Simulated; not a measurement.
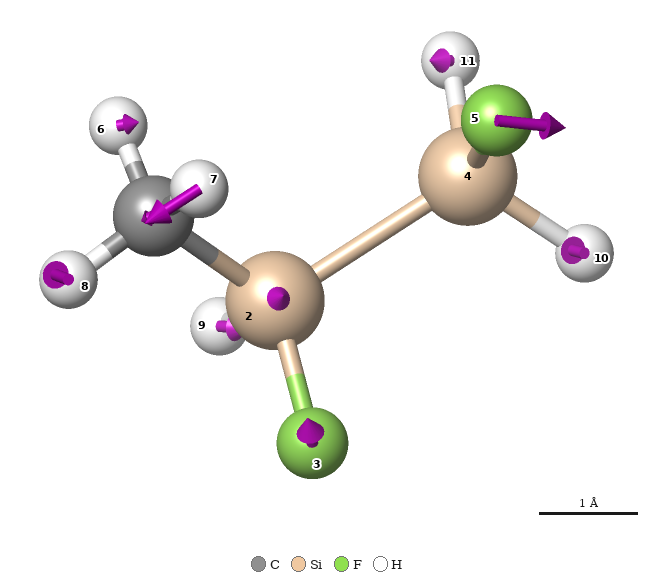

This is a relaxation of CH6F2Si2. The starting structure is drawn; purple arrows show the displacements, 5 times their true length. The two geometries are superimposed by the best rigid fit.

Style: ball-and-stick. Shown at a tilt.

The start comes from PBE-D4/def2-SVP.

Method: RKS PBE0-D4/def2-TZVP.

Input file:
```yaml
crystal:
  periodic: [false, false, false]
  atoms:
    - {symbol: C, position_ang: [-1.086024, -0.469102, 1.256468]}
    - {symbol: Si, position_ang: [0.534396, -0.624285, 0.322952]}
    - {symbol: F, position_ang: [1.781361, -0.224701, 1.327881]}
    - {symbol: Si, position_ang: [0.558585, 0.875324, -1.495225]}
    - {symbol: F, position_ang: [-0.106542, 2.286166, -0.951725]}
    - {symbol: H, position_ang: [-1.921784, -0.854462, 0.636529]}
    - {symbol: H, position_ang: [-1.293472, 0.592531, 1.497472]}
    - {symbol: H, position_ang: [-1.057311, -1.050842, 2.199980]}
    - {symbol: H, position_ang: [0.768418, -2.040300, -0.139197]}
    - {symbol: H, position_ang: [1.940461, 1.169208, -2.015251]}
    - {symbol: H, position_ang: [-0.292788, 0.367463, -2.631984]}
basis:
  gaussian: {orbitals: def2-TZVP}
hamiltonian: {xc: pbe0, dispersion: d4}
relax: {f_tol: 0.005, max_steps: 150}
```

Launched with:
```bash
dft run in.yaml --threads 4 --pin off --events-out ev --progress --plain --max-ram 10444MiB
```

Q: What happened in the run?

A: The energy falls by 1.98 kcal/mol in 11 geometry steps. Largest force component: 1 eV/Å at the start, 0.0042 eV/Å at the end. F5 moves most after the best rigid fit: 0.16 Å. By element the largest moves are F 0.16 Å, H 0.14 Å, Si 0.06 Å, C 0.03 Å. Some distances before and after: Si2–F3 1.651 → 1.609 Å, C1–Si2 1.877 → 1.858 Å, Si2–H9 1.508 → 1.490 Å, C1–H6 1.110 → 1.094 Å. Bond angles that change, for instance: Si2–Si4–F5 106.6° → 109.7°, Si4–Si2–H9 111.1° → 108.6°, C1–Si2–Si4 109.9° → 112.3°.

Run time: a run of the PBE0-D4/def2-TZVP relaxation behind this (11 atoms in its input) took 21 s of wall time on 4 threads of Intel Xeon 6975P-C. The host was shared with other jobs. The program was a development build.
